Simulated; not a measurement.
**Geometry relaxation, with input and output: K$_{3}$Rb (part 1 of 2)**

The run: geometry relaxation of K$_{3}$Rb (P1, 8 atoms in the cell). Method and program: DFT PBE, scalar-relativistic, plane waves, PAW, no spin polarisation.

The structure was made by swapping elements on the sites of another compound; it need not be a known phase. It belongs to a series of runs on one base structure; here: Cu3Au (L1_2) type (Pm-3m, No. 221); cell x2, atoms moved at random (sigma 0.1 Å) and cell strained at random (1.5 %), then relaxed without symmetry.

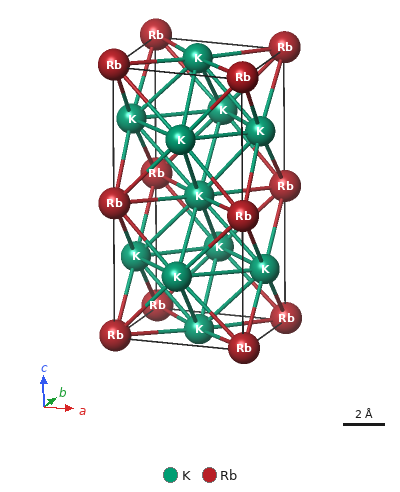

Figure 1. The structure as given in the input (ball-and-stick view of the cell of the calculation, set on other vectors, seen slightly off an axis).

**Input file**
```yaml
crystal:
  lattice:
    - [-6.7475168035, -0.0556305666, 0.067653572]
    - [0.067653572, -0.0613024345, -6.7270614743]
    - [-0.1112611332, -13.8058621347, -0.122604869]
  atoms:
    - { symbol: K, position: [0.0012813804, 0.4865594303, 0.7516903744] }
    - { symbol: K, position: [-0.0086176103, 0.524443078, 0.2435903249] }
    - { symbol: K, position: [0.5013982128, 0.4940052467, 0.0004711175] }
    - { symbol: K, position: [0.4948866729, 0.5024753662, 0.5069201142] }
    - { symbol: K, position: [0.4938174025, 0.0083088764, 0.7537581269] }
    - { symbol: K, position: [0.4988321741, -0.0218870148, 0.2471311343] }
    - { symbol: Rb, position: [0.0263184918, -0.0014877063, -0.0057448992] }
    - { symbol: Rb, position: [-0.0079167242, 0.0075827235, 0.502183707] }
basis:
  ecutwfc: 420
kpoints:
  mp_grid: { grid: [4, 4, 2] }
hamiltonian:
  xc: pbe
scf:
  occupations: { method: gaussian, width: 0.1 }
output:
  forces: true
  stress: true
  eigenvalues: true
relax:
  adjacent_minimum: "off"
  f_tol: 0.015
  max_steps: 120
  cell: { stress_tol: 0.15 }
```

Hardware: 1 thread of Intel Xeon (Granite Rapids), 192 GiB of memory available, shared host.

Command:
```bash
dft run input.yaml --threads 1 --pin off --max-ram 2560MiB --backend cpu --events-out ev --progress --plain --runs-dir out
```

**Log**
```
Engine: dft, x86_64-unknown-linux-gnu
Pseudopotentials: kind: paw
Pseudopotential: K, paw, valence charge 9, recommended cutoff 420 eV (normal), K.paw
Pseudopotential: Rb, paw, valence charge 9, recommended cutoff 420 eV (normal), Rb.paw
Functional definition: PBE
  parameter kappa = 0.804
  parameter beta = 0.06672455060314922
  exchange = pbe_x(kappa = kappa, mu = beta*pi^2/3)
  correlation = pbe_c(beta = beta)
Crystal: 8 atoms, lattice volume = 626.505 Å³
Basis set: ecut = 420 eV, 12245 PW (Γ), exchange–correlation on 96×90×192 points (8 copies of the dense FFT grid, shifted against one another)
Bands: 44, of which v1, the nominal top of the filled ones, is band 36 counted from 1 (35 counted from 0)
Symmetry: 1 space group operations
Space group: P1 (ITA 1), of the structure as read, at distance tolerance 8.6e-5 Å
k-points: 20 of 32 (time reversal used)
Non-local potential: K, projectors of the file, l = 0: 3, l = 1: 2, l = 2: 2
Non-local potential: Rb, projectors of the file, l = 0: 3, l = 1: 2, l = 2: 2
PAW form: soft (Blöchl's): semilocal exchange-correlation on the pseudo side does not see the compensation charge
PAW one-centre angular grid: K, 110 points (default); XC on 64 Gauss nodes
PAW one-centre angular grid: Rb, 110 points (default); XC on 64 Gauss nodes
Initial density: superposition of atomic densities (neutral atoms: chi_scale 0, normalization atom), corrected by the library's trained network
Initial wavefunctions: pseudopotential atomic-orbital guess
Functional: x = pbe(κ = 0.804, μ = 0.2195149727645171), c = pbe(β = 0.06672455060314922)
SCF iter   1: F=—  HF=-15761.287364 eV  |F-HF|=—  |Δ(HF+E_count)|=         —  Δρ=3.50e-4  dr2=2.38e-3  ethr=1.77e-3  ⟨swp⟩=11.1  Hψ=4033  notcnv=0
preconditioner: auto → Kerker (q_TF=auto, 1.902 Å⁻¹)  [metal: Δε(μ)=0.035 eV  Ē_g=1.758 eV  σ=0.100 eV  W_gap=0.19  n_scr=66 (ndim 8)  ℏωp=4.2 eV  f_vac=0.000  D(μ)=8.32/eV (n_scr^D=38)]
SCF iter   2: F=—  HF=-15761.290360 eV  |F-HF|=—  |Δ(HF+E_count)|=   3.00e-3  Δρ=2.16e-4  dr2=1.33e-3  ethr=3.31e-6  ⟨swp⟩=3.0  Hψ=2169  notcnv=0  defer=1
SCF iter   3: F=—  HF=-15761.290615 eV  |F-HF|=—  |Δ(HF+E_count)|=   2.54e-4  Δρ=5.94e-5  dr2=1.55e-4  ethr=1.84e-6  ⟨swp⟩=2.7  Hψ=1293  notcnv=0  defer=1
SCF iter   4: F=—  HF=-15761.290598 eV  |F-HF|=—  |Δ(HF+E_count)|=   1.72e-5  Δρ=2.21e-5  dr2=1.10e-5  ethr=2.15e-7  ⟨swp⟩=1.8  Hψ=894  notcnv=0  defer=1
SCF iter   5: F=—  HF=-15761.290634 eV  |F-HF|=—  |Δ(HF+E_count)|=   3.62e-5  Δρ=7.32e-6  dr2=1.37e-6  ethr=1.53e-8  ⟨swp⟩=2.0  Hψ=960  notcnv=0  defer=1
SCF iter   6: F=—  HF=-15761.290634 eV  |F-HF|=—  |Δ(HF+E_count)|=   2.91e-7  Δρ=3.25e-6  dr2=3.30e-7  ethr=1.90e-9  ⟨swp⟩=2.8  Hψ=1452  notcnv=0  defer=1
SCF iter   7: F=-15761.290634 eV  HF=-15761.290634 eV  |F-HF|=1.98e-8  |Δ(HF+E_count)|=   1.92e-8  Δρ=1.19e-6  dr2=3.77e-8  ethr=1.39e-10  ⟨swp⟩=12.8  Hψ=4291  notcnv=0
SCF 1 converged in 7 iterations: F = -15761.290634 eV  dr2 = 3.77e-8
  greatest PAW one-centre occupation: 0.988 electrons in one spin orbital (limit 2), on the K atom at site 2 (counted from 0), in its partial waves of l = 0
relax step   1: F+E_penalty+E_count = -15761.29063395 eV  Δ(F+E_penalty+E_count) = +0.000e0 eV  max|allowed force component| = 9.150e-2 eV/Å  Δτ_max = 0.0000 Å  P = +0.021 GPa  Ω = 626.505 Å³  (7 SCF iters, dr2 threshold 1.00e-7 eV, accepted)
Crystal: 8 atoms, lattice volume = 626.873 Å³
Basis set: ecut = 420 eV, 12251 PW (Γ), exchange–correlation on 96×90×192 points (8 copies of the dense FFT grid, shifted against one another)
Initial density: handed on by an earlier stage of this run
Initial wavefunctions: those handed on with the density
iter 1 solved again at ethr=3.82e-7 eV; its pass at ethr=3.10e-3 eV (dr2=2.75e-4 eV) is discarded
SCF iter   1: F=—  HF=-15761.299865 eV  |F-HF|=—  |Δ(HF+E_count)|=         —  Δρ=4.94e-5  dr2=1.57e-4  ethr=3.82e-7  ⟨swp⟩=3.6  Hψ=4515  notcnv=0
preconditioner: auto → Kerker (q_TF=auto, 1.902 Å⁻¹)  [metal: Δε(μ)=0.034 eV  Ē_g=1.758 eV  σ=0.100 eV  W_gap=0.19  n_scr=66 (ndim 8)  ℏωp=4.2 eV  f_vac=0.000  D(μ)=8.19/eV (n_scr^D=38)]
SCF iter   2: F=—  HF=-15761.299879 eV  |F-HF|=—  |Δ(HF+E_count)|=   1.33e-5  Δρ=3.37e-5  dr2=9.73e-5  ethr=2.18e-7  ⟨swp⟩=1.0  Hψ=880  notcnv=0
SCF iter   3: F=—  HF=-15761.299872 eV  |F-HF|=—  |Δ(HF+E_count)|=   6.50e-6  Δρ=1.34e-5  dr2=6.02e-6  ethr=1.35e-7  ⟨swp⟩=1.3  Hψ=902  notcnv=0
SCF iter   4: F=-15761.299871 eV  HF=-15761.299871 eV  |F-HF|=8.09e-9  |Δ(HF+E_count)|=   9.56e-7  Δρ=4.97e-6  dr2=3.76e-7  ethr=7.27e-10  ⟨swp⟩=7.5  Hψ=4152  notcnv=0
SCF 2 converged in 4 iterations: F = -15761.299871 eV  dr2 = 3.76e-7
relax step   2: F+E_penalty+E_count = -15761.29987107 eV  Δ(F+E_penalty+E_count) = -9.237e-3 eV  max|allowed force component| = 7.946e-2 eV/Å  Δτ_max = 0.0272 Å  P = +0.015 GPa  Ω = 626.873 Å³  energy of the carried Pulay correction = -5.761e-7 eV  (4 SCF iters, dr2 threshold 5.23e-7 eV, accepted)
Crystal: 8 atoms, lattice volume = 625.963 Å³
Basis set: ecut = 420 eV, 12223 PW (Γ), exchange–correlation on 96×90×192 points (8 copies of the dense FFT grid, shifted against one another)
iter 1 solved again at ethr=6.75e-6 eV; its pass at ethr=3.10e-3 eV (dr2=4.86e-3 eV) is discarded
SCF iter   1: F=—  HF=-15761.334080 eV  |F-HF|=—  |Δ(HF+E_count)|=         —  Δρ=2.78e-4  dr2=4.29e-3  ethr=6.75e-6  ⟨swp⟩=2.7  Hψ=5268  notcnv=0
preconditioner: auto → Resta (q_TF=auto, 1.903 Å⁻¹)  ε∞=6.7  [insulator: Δε(μ)=0.139 eV  Ē_g=1.759 eV  σ=0.100 eV  W_gap=0.64  n_scr=68 (ndim 8)  ℏωp=4.2 eV  f_vac=0.000  D(μ)=6.81/eV (n_scr^D=30)  ε∞_Penn≈6.7]
SCF iter   2: F=—  HF=-15761.333835 eV  |F-HF|=—  |Δ(HF+E_count)|=   2.46e-4  Δρ=1.62e-4  dr2=7.90e-4  ethr=5.95e-6  ⟨swp⟩=1.3  Hψ=902  notcnv=0
SCF iter   3: F=—  HF=-15761.333862 eV  |F-HF|=—  |Δ(HF+E_count)|=   2.69e-5  Δρ=7.62e-5  dr2=1.67e-4  ethr=1.10e-6  ⟨swp⟩=1.4  Hψ=905  notcnv=0
SCF iter   4: F=—  HF=-15761.333891 eV  |F-HF|=—  |Δ(HF+E_count)|=   2.93e-5  Δρ=1.82e-5  dr2=6.41e-6  ethr=2.32e-7  ⟨swp⟩=2.0  Hψ=965  notcnv=0
SCF iter   5: F=—  HF=-15761.333892 eV  |F-HF|=—  |Δ(HF+E_count)|=   9.75e-7  Δρ=6.62e-6  dr2=7.47e-7  ethr=8.90e-9  ⟨swp⟩=2.4  Hψ=1429  notcnv=0
SCF iter   6: F=-15761.333892 eV  HF=-15761.333892 eV  |F-HF|=4.04e-8  |Δ(HF+E_count)|=   2.73e-7  Δρ=2.22e-6  dr2=1.07e-7  ethr=5.48e-10  ⟨swp⟩=10.4  Hψ=4018  notcnv=0
SCF 3 converged in 6 iterations: F = -15761.333892 eV  dr2 = 1.07e-7
relax step   3: F+E_penalty+E_count = -15761.33389201 eV  Δ(F+E_penalty+E_count) = -3.402e-2 eV  max|allowed force component| = 1.125e-2 eV/Å  Δτ_max = 0.1430 Å  P = +0.005 GPa  Ω = 625.963 Å³  energy of the carried Pulay correction = +8.479e-7 eV  (6 SCF iters, dr2 threshold 3.95e-7 eV, accepted)
Crystal: 8 atoms, lattice volume = 625.473 Å³
Basis set: ecut = 420 eV, 12215 PW (Γ), exchange–correlation on 96×90×192 points (8 copies of the dense FFT grid, shifted against one another)
iter 1 solved again at ethr=1.27e-6 eV; its pass at ethr=3.10e-3 eV (dr2=9.11e-4 eV) is discarded
SCF iter   1: F=—  HF=-15761.339549 eV  |F-HF|=—  |Δ(HF+E_count)|=         —  Δρ=1.44e-4  dr2=1.05e-3  ethr=1.27e-6  ⟨swp⟩=3.9  Hψ=5407  notcnv=0
preconditioner: auto → Kerker (q_TF=auto, 1.903 Å⁻¹)  [metal: Δε(μ)=0.108 eV  Ē_g=1.764 eV  σ=0.100 eV  W_gap=0.48  n_scr=66 (ndim 8)  ℏωp=4.2 eV  f_vac=0.000  D(μ)=6.41/eV (n_scr^D=30)]
SCF iter   2: F=—  HF=-15761.339566 eV  |F-HF|=—  |Δ(HF+E_count)|=   1.61e-5  Δρ=9.94e-5  dr2=6.70e-4  ethr=1.27e-6  ⟨swp⟩=1.0  Hψ=880  notcnv=0
SCF iter   3: F=—  HF=-15761.339560 eV  |F-HF|=—  |Δ(HF+E_count)|=   5.59e-6  Δρ=3.98e-5  dr2=1.13e-4  ethr=9.31e-7  ⟨swp⟩=1.3  Hψ=897  notcnv=0
SCF iter   4: F=—  HF=-15761.339550 eV  |F-HF|=—  |Δ(HF+E_count)|=   1.04e-5  Δρ=1.28e-5  dr2=2.13e-6  ethr=1.57e-7  ⟨swp⟩=2.0  Hψ=961  notcnv=0
SCF iter   5: F=—  HF=-15761.339534 eV  |F-HF|=—  |Δ(HF+E_count)|=   1.52e-5  Δρ=3.56e-6  dr2=4.39e-7  ethr=2.96e-9  ⟨swp⟩=2.8  Hψ=1531  notcnv=0
SCF iter   6: F=—  HF=-15761.339534 eV  |F-HF|=—  |Δ(HF+E_count)|=   1.96e-8  Δρ=1.52e-6  dr2=1.21e-7  ethr=6.09e-10  ⟨swp⟩=1.8  Hψ=932  notcnv=0
SCF iter   7: F=—  HF=-15761.339534 eV  |F-HF|=—  |Δ(HF+E_count)|=   4.21e-9  Δρ=6.22e-7  dr2=9.14e-9  ethr=1.68e-10  ⟨swp⟩=1.4  Hψ=904  notcnv=0
SCF iter   8: F=-15761.339534 eV  HF=-15761.339534 eV  |F-HF|=2.46e-10  |Δ(HF+E_count)|=  7.00e-10  Δρ=1.59e-7  dr2=6.12e-10  ethr=1.00e-12  ⟨swp⟩=7.7  Hψ=4548  notcnv=0
SCF 4 converged in 8 iterations: F = -15761.339534 eV  dr2 = 6.12e-10
  greatest PAW one-centre occupation: 0.988 electrons in one spin orbital (limit 2), on the K atom at site 3 (counted from 0), in its partial waves of l = 0
relax step   4: F+E_penalty+E_count = -15761.33953443 eV  Δ(F+E_penalty+E_count) = -5.642e-3 eV  max|allowed force component| = 1.967e-2 eV/Å  Δτ_max = 0.0645 Å  P = +0.008 GPa  Ω = 625.473 Å³  energy of the carried Pulay correction = +1.617e-6 eV  (8 SCF iters, accepted)
Crystal: 8 atoms, lattice volume = 627.197 Å³
Basis set: ecut = 420 eV, 12267 PW (Γ), exchange–correlation on 96×90×192 points (8 copies of the dense FFT grid, shifted against one another)
iter 1 solved again at ethr=6.18e-7 eV; its pass at ethr=3.10e-3 eV (dr2=4.45e-4 eV) is discarded
SCF iter   1: F=—  HF=-15761.346950 eV  |F-HF|=—  |Δ(HF+E_count)|=         —  Δρ=9.42e-5  dr2=3.08e-4  ethr=6.18e-7  ⟨swp⟩=4.0  Hψ=5333  notcnv=0
preconditioner: auto → Kerker (q_TF=auto, 1.902 Å⁻¹)  [metal: Δε(μ)=0.002 eV  Ē_g=1.769 eV  σ=0.100 eV  W_gap=0.01  n_scr=64 (ndim 8)  ℏωp=4.2 eV  f_vac=0.000  D(μ)=6.80/eV (n_scr^D=30)]
SCF iter   2: F=—  HF=-15761.346989 eV  |F-HF|=—  |Δ(HF+E_count)|=   3.95e-5  Δρ=6.84e-5  dr2=1.97e-4  ethr=4.27e-7  ⟨swp⟩=1.0  Hψ=880  notcnv=0
SCF iter   3: F=—  HF=-15761.347018 eV  |F-HF|=—  |Δ(HF+E_count)|=   2.89e-5  Δρ=2.93e-5  dr2=3.95e-5  ethr=2.73e-7  ⟨swp⟩=1.9  Hψ=940  notcnv=0
SCF iter   4: F=—  HF=-15761.346928 eV  |F-HF|=—  |Δ(HF+E_count)|=   9.01e-5  Δρ=8.48e-6  dr2=7.11e-7  ethr=5.49e-8  ⟨swp⟩=2.0  Hψ=969  notcnv=0
SCF iter   5: F=—  HF=-15761.346954 eV  |F-HF|=—  |Δ(HF+E_count)|=   2.63e-5  Δρ=2.25e-6  dr2=1.33e-7  ethr=9.87e-10  ⟨swp⟩=3.0  Hψ=1776  notcnv=0
SCF iter   6: F=—  HF=-15761.346954 eV  |F-HF|=—  |Δ(HF+E_count)|=   1.93e-8  Δρ=8.09e-7  dr2=3.67e-8  ethr=1.84e-10  ⟨swp⟩=1.9  Hψ=949  notcnv=0
SCF iter   7: F=-15761.346954 eV  HF=-15761.346954 eV  |F-HF|=2.40e-9  |Δ(HF+E_count)|=  5.15e-10  Δρ=3.37e-7  dr2=4.49e-9  ethr=3.36e-11  ⟨swp⟩=8.3  Hψ=3210  notcnv=0
SCF 5 converged in 7 iterations: F = -15761.346954 eV  dr2 = 4.49e-9
relax step   5: F+E_penalty+E_count = -15761.34695426 eV  Δ(F+E_penalty+E_count) = -7.420e-3 eV  max|allowed force component| = 2.688e-3 eV/Å  Δτ_max = 0.0323 Å  P = -0.002 GPa  Ω = 627.197 Å³  energy of the carried Pulay correction = -1.082e-6 eV  (7 SCF iters, dr2 threshold 2.42e-8 eV, accepted)
Crystal: 8 atoms, lattice volume = 627.324 Å³
Basis set: ecut = 420 eV, 12259 PW (Γ), exchange–correlation on 96×90×192 points (8 copies of the dense FFT grid, shifted against one another)
iter 1 solved again at ethr=8.67e-7 eV; its pass at ethr=3.10e-3 eV (dr2=6.24e-4 eV) is discarded
SCF iter   1: F=—  HF=-15761.351780 eV  |F-HF|=—  |Δ(HF+E_count)|=         —  Δρ=1.89e-4  dr2=5.85e-4  ethr=8.67e-7  ⟨swp⟩=6.0  Hψ=5970  notcnv=0
preconditioner: auto → Kerker (q_TF=auto, 1.902 Å⁻¹)  [metal: Δε(μ)=0.076 eV  Ē_g=1.790 eV  σ=0.100 eV  W_gap=0.41  n_scr=64 (ndim 8)  ℏωp=4.2 eV  f_vac=0.000  D(μ)=6.40/eV (n_scr^D=26)]
SCF iter   2: F=—  HF=-15761.352008 eV  |F-HF|=—  |Δ(HF+E_count)|=   2.28e-4  Δρ=1.39e-4  dr2=3.69e-4  ethr=8.12e-7  ⟨swp⟩=1.0  Hψ=888  notcnv=0
SCF iter   3: F=—  HF=-15761.352202 eV  |F-HF|=—  |Δ(HF+E_count)|=   1.94e-4  Δρ=6.14e-5  dr2=8.33e-5  ethr=5.13e-7  ⟨swp⟩=2.0  Hψ=967  notcnv=0
SCF iter   4: F=—  HF=-15761.352345 eV  |F-HF|=—  |Δ(HF+E_count)|=   1.43e-4  Δρ=1.26e-5  dr2=1.33e-6  ethr=1.16e-7  ⟨swp⟩=2.0  Hψ=969  notcnv=0
SCF iter   5: F=—  HF=-15761.352359 eV  |F-HF|=—  |Δ(HF+E_count)|=   1.38e-5  Δρ=4.49e-6  dr2=2.71e-7  ethr=1.85e-9  ⟨swp⟩=2.0  Hψ=1617  notcnv=0
SCF iter   6: F=—  HF=-15761.352359 eV  |F-HF|=—  |Δ(HF+E_count)|=   1.01e-7  Δρ=1.49e-6  dr2=4.26e-8  ethr=3.76e-10  ⟨swp⟩=2.1  Hψ=1384  notcnv=0
SCF iter   7: F=—  HF=-15761.352359 eV  |F-HF|=—  |Δ(HF+E_count)|=   6.90e-9  Δρ=5.69e-7  dr2=8.85e-9  ethr=5.91e-11  ⟨swp⟩=2.0  Hψ=967  notcnv=0
SCF iter   8: F=—  HF=-15761.352359 eV  |F-HF|=—  |Δ(HF+E_count)|=  7.33e-10  Δρ=1.96e-7  dr2=9.98e-10  ethr=1.23e-11  ⟨swp⟩=2.0  Hψ=973  notcnv=0
SCF iter   9: F=-15761.352359 eV  HF=-15761.352359 eV  |F-HF|=3.27e-11  |Δ(HF+E_count)|=  1.16e-10  Δρ=7.87e-8  dr2=9.63e-11  ethr=1.00e-12  ⟨swp⟩=7.2  Hψ=3151  notcnv=0
SCF 6 converged in 9 iterations: F = -15761.352359 eV  dr2 = 9.63e-11
relax step   6: F+E_penalty+E_count = -15761.35235906 eV  Δ(F+E_penalty+E_count) = -5.405e-3 eV  max|allowed force component| = 2.193e-3 eV/Å  Δτ_max = 0.0127 Å  P = -0.002 GPa  Ω = 627.324 Å³  energy of the carried Pulay correction = -1.281e-6 eV  (9 SCF iters, accepted)
Crystal: 8 atoms, lattice volume = 627.407 Å³
Basis set: ecut = 420 eV, 12281 PW (Γ), exchange–correlation on 96×90×192 points (8 copies of the dense FFT grid, shifted against one another)
iter 1 solved again at ethr=6.61e-8 eV; its pass at ethr=3.10e-3 eV (dr2=4.76e-5 eV) is discarded
SCF iter   1: F=—  HF=-15761.352636 eV  |F-HF|=—  |Δ(HF+E_count)|=         —  Δρ=5.27e-5  dr2=4.14e-5  ethr=6.61e-8  ⟨swp⟩=5.7  Hψ=5905  notcnv=0
preconditioner: auto → Kerker (q_TF=auto, 1.902 Å⁻¹)  [metal: Δε(μ)=0.031 eV  Ē_g=1.785 eV  σ=0.100 eV  W_gap=0.18  n_scr=64 (ndim 8)  ℏωp=4.2 eV  f_vac=0.000  D(μ)=7.13/eV (n_scr^D=30)]
SCF iter   2: F=—  HF=-15761.352650 eV  |F-HF|=—  |Δ(HF+E_count)|=   1.39e-5  Δρ=3.79e-5  dr2=2.53e-5  ethr=5.75e-8  ⟨swp⟩=1.0  Hψ=880  notcnv=0
SCF iter   3: F=—  HF=-15761.352665 eV  |F-HF|=—  |Δ(HF+E_count)|=   1.52e-5  Δρ=1.48e-5  dr2=4.20e-6  ethr=3.51e-8  ⟨swp⟩=2.0  Hψ=969  notcnv=0
SCF iter   4: F=—  HF=-15761.352688 eV  |F-HF|=—  |Δ(HF+E_count)|=   2.26e-5  Δρ=4.87e-6  dr2=1.36e-7  ethr=5.83e-9  ⟨swp⟩=2.5  Hψ=1462  notcnv=0
SCF iter   5: F=—  HF=-15761.352688 eV  |F-HF|=—  |Δ(HF+E_count)|=   3.22e-7  Δρ=1.08e-6  dr2=1.64e-8  ethr=1.89e-10  ⟨swp⟩=2.5  Hψ=1467  notcnv=0
SCF iter   6: F=—  HF=-15761.352688 eV  |F-HF|=—  |Δ(HF+E_count)|=   8.66e-9  Δρ=4.16e-7  dr2=3.30e-9  ethr=2.28e-11  ⟨swp⟩=2.0  Hψ=969  notcnv=0
SCF iter   7: F=-15761.352688 eV  HF=-15761.352688 eV  |F-HF|=1.13e-10  |Δ(HF+E_count)|=   1.17e-9  Δρ=1.26e-7  dr2=4.88e-10  ethr=1.00e-12  ⟨swp⟩=7.3  Hψ=3244  notcnv=0
SCF 7 converged in 7 iterations: F = -15761.352688 eV  dr2 = 4.88e-10
relax step   7: F+E_penalty+E_count = -15761.35268830 eV  Δ(F+E_penalty+E_count) = -3.292e-4 eV  max|allowed force component| = 9.327e-4 eV/Å  Δτ_max = 0.0086 Å  P = -0.002 GPa  Ω = 627.407 Å³  energy of the carried Pulay correction = -1.410e-6 eV  (7 SCF iters, accepted)
Basis set: ecut = 420 eV, 12281 PW (Γ), exchange–correlation on 90×90×216 points (8 copies of the dense FFT grid, shifted against one another)
Initial wavefunctions: pseudopotential atomic-orbital guess (no wavefunctions were taken with the density)
iter 1 solved again at ethr=4.43e-8 eV; its pass at ethr=3.10e-3 eV (dr2=3.19e-5 eV) is discarded
SCF iter   1: F=—  HF=-15761.352829 eV  |F-HF|=—  |Δ(HF+E_count)|=         —  Δρ=1.42e-5  dr2=1.20e-7  ethr=4.43e-8  ⟨swp⟩=5.8  Hψ=7103  notcnv=0
preconditioner: auto → Kerker (q_TF=auto, 1.902 Å⁻¹)  [metal: Δε(μ)=0.031 eV  Ē_g=1.785 eV  σ=0.100 eV  W_gap=0.18  n_scr=64 (ndim 8)  ℏωp=4.2 eV  f_vac=0.000  D(μ)=7.12/eV (n_scr^D=30)]
SCF iter   2: F=—  HF=-15761.352875 eV  |F-HF|=—  |Δ(HF+E_count)|=   4.62e-5  Δρ=7.30e-6  dr2=3.07e-8  ethr=1.66e-10  ⟨swp⟩=2.5  Hψ=1543  notcnv=0
SCF iter   3: F=-15761.352877 eV  HF=-15761.352877 eV  |F-HF|=3.31e-10  |Δ(HF+E_count)|=   1.43e-6  Δρ=3.19e-7  dr2=3.09e-10  ethr=1.00e-12  ⟨swp⟩=8.2  Hψ=4682  notcnv=0
SCF 8 converged in 3 iterations: F = -15761.352877 eV  dr2 = 3.09e-10
relax step   8: F+E_penalty+E_count = -15761.35287692 eV  Δ(F+E_penalty+E_count) = -1.886e-4 eV  max|allowed force component| = 9.329e-4 eV/Å  Δτ_max = 0.0000 Å  P = -0.001 GPa  Ω = 627.407 Å³  stress off target by 9.25e-3 GPa  SCF on the basis re-selected at this cell (its energy is not comparable with the rows above)  (3 SCF iters)
```

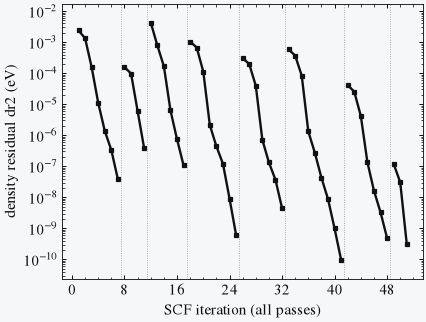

Figure 2. Convergence of the self-consistent field: density residual dr2 against the SCF iteration. The dotted lines part the SCF passes of the relaxation: geometry steps, rejected trials and re-solves on a re-selected basis. The 8 passes take 3 to 9 iterations each, 51 in all.

The PBE cell relaxation behind this (8 atoms in its input) needed 2.8 min of wall time on one thread of Intel Xeon 6975P-C (Granite Rapids). The machine was shared, so the time is rough. The program was a development build.
